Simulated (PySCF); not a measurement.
**C7H10FNSi: density, localisation and related maps**

Input

```
{"job": {"kind": "nmr", "xc": "PBE0", "basis": "pcSseg-1"}, "charge": 0, "multiplicity": 1}
C      3.386434     0.440594     0.469725
N      3.423435    -0.819013    -0.204670
C      2.367062    -1.395432    -0.591105
C      1.032785    -0.941688    -0.445363
C     -0.077134    -0.492602    -0.291689
C     -1.389062     0.026047    -0.103915
Si    -1.463808     1.557978     1.014760
C     -2.352546    -0.111399    -1.272667
C     -2.531486    -0.959681    -0.067712
F     -2.262110    -2.290005    -0.168183
H      2.377183     0.843828     0.625046
H      3.883701     0.317534     1.433315
H      3.976799     1.148894    -0.114328
H      2.488309    -2.350511    -1.094524
H     -0.898481     1.200657     2.313796
H     -2.872076     1.939427     1.136785
H     -0.690573     2.616013     0.366489
H     -1.980662    -0.597780    -2.162900
H     -3.061288     0.681669    -1.457158
H     -3.361630    -0.803850     0.611262
```

Launched as:

```sh
OMP_NUM_THREADS=1 python probes_run.py task.json out
```

Geometry: GFN2-xTB.

These are results of PBE0/pcSseg-1, SCF density, gas phase, non-relativistic in PySCF, not measurements.

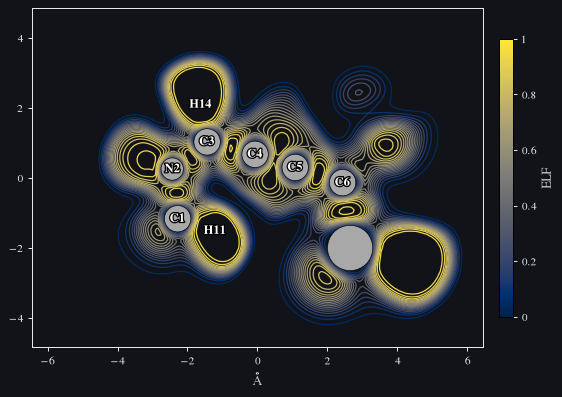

Figure 1. ELF on the plane of atoms N2, C3 and C4. Grey discs cover the atomic cores.

Read the bonding off the picture.

Answer. Atoms in the plane: C, N and H.
C–C (1.21 Å): the ELF peaks at about 0.85 between the atoms (a short, multiple covalent bond).
C–N (1.26 Å): the ELF peaks at about 0.90 between the atoms (a short, multiple covalent bond).
C–H (1.10 Å): the ELF climbs to about 1 towards the hydrogen, as it does in any bond to H: a covalent bond by its length.
C–N (1.43 Å): the ELF peaks at about 0.95 between the atoms (a shared electron pair).
The ELF also peaks beside N2, away from the bonds: lone-pair regions.

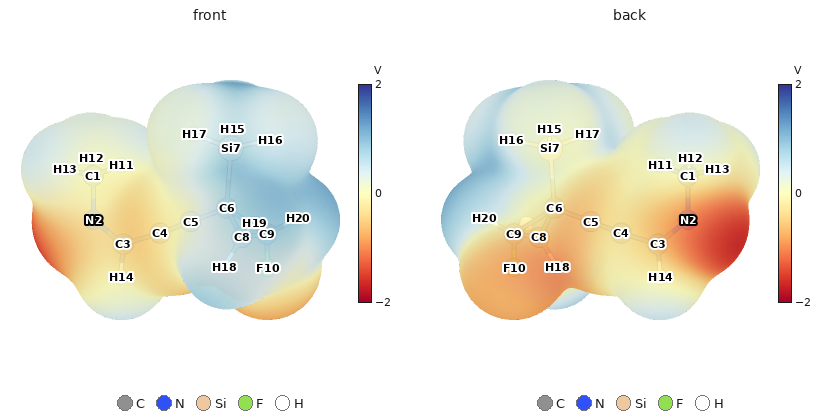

Figure 2. The molecular electrostatic potential painted on the density surface at 0.001 e/bohr³, seen from the front and from behind; the colour scale runs from red (negative) to blue (positive).

Which sites attract a positive test charge, and which a negative one?

Answer. A positive charge is drawn to the negative regions and a negative charge to the positive ones. The most negative region (about −1.6 V) lies over N2, the most positive (about +1.1 V) over Si7 and H20. N2 is a likely acceptor of a hydrogen bond.

What dipole moment does the calculation give?

Answer. Its dipole moment is 3.80 D.

Cost: the PBE0/pcSseg-1 NMR shielding run behind this (20 atoms in its input) took 1.9 min on one thread of Arm Neoverse N1, with a peak memory of 0.99 GiB. The host was shared, so the time is rough.
